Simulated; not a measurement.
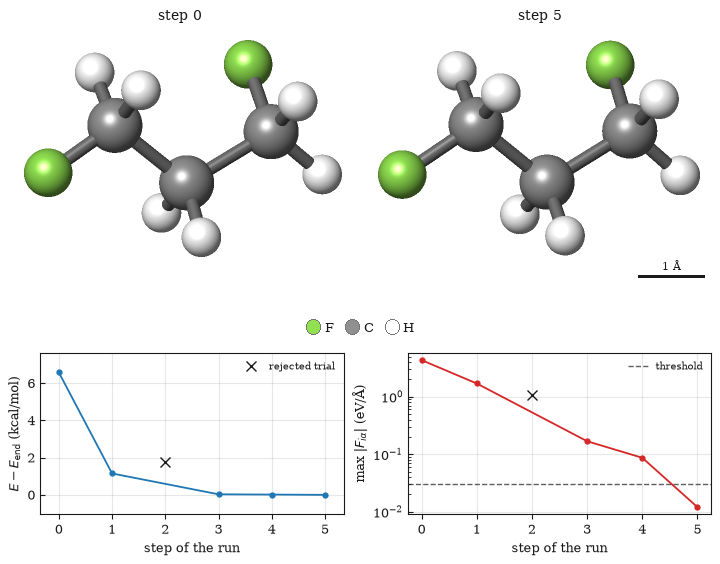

First and last geometry of a relaxation of C₃H₆F₂ (coarse preliminary run), with the history of the run. A ball-and-stick model, seen at a tilt.

The start comes from a force field.

The calculation used RKS PBE-D4/def2-SVP.

The input:
```yaml
crystal:
  periodic: [false, false, false]
  atoms:
    - {symbol: F, position_ang: [-1.920200, 1.392500, -0.072600]}
    - {symbol: C, position_ang: [-0.742000, 1.020400, 0.276500]}
    - {symbol: C, position_ang: [-0.399000, -0.308600, -0.373700]}
    - {symbol: C, position_ang: [0.976100, -0.862500, 0.044700]}
    - {symbol: F, position_ang: [1.940300, 0.096100, -0.266200]}
    - {symbol: H, position_ang: [-0.682100, 0.921700, 1.380900]}
    - {symbol: H, position_ang: [-0.001600, 1.800200, 0.022200]}
    - {symbol: H, position_ang: [-0.381400, -0.173200, -1.467600]}
    - {symbol: H, position_ang: [-1.198300, -1.033400, -0.154900]}
    - {symbol: H, position_ang: [0.996300, -1.007800, 1.105100]}
    - {symbol: H, position_ang: [1.237200, -1.818400, -0.486300]}
basis:
  gaussian: {orbitals: def2-SVP}
hamiltonian: {xc: pbe, dispersion: d4}
relax: {f_tol: 0.03, max_steps: 200}
```

Did the run converge, and what did it change?

It converged. After 4 accepted moves (5 points after the start) the energy has fallen by 6.58 kcal/mol. The largest force component goes from 4.3 to 0.012 eV/Å. The line search rejected the trial step at point 2 of the run, counted from 0. The atom that moves furthest after the best rigid fit is F1 (0.095 Å). Largest moves by element: F 0.095 Å, H 0.072 Å, C 0.029 Å. Among the contacts that change: F1–C2 1.284 → 1.386 Å, C4–H10 1.070 → 1.115 Å, C3–C4 1.540 → 1.518 Å, C4–H11 1.124 → 1.113 Å. Bond angles that change, for instance: H6–C2–H7 104.8° → 107.9°, H10–C4–H11 110.4° → 108.0°, C3–C4–F5 108.0° → 110.4°.

Run time: a run of the calculation behind this (11 atoms in its input) needed 6.5 s (wall time) on 4 threads of Arm Neoverse V1. Launch command: `dft run in.yaml --threads 4 --pin off --events-out ev --progress --plain --max-ram 10444MiB`. The host was shared, so the time is rough. The program was a development build.
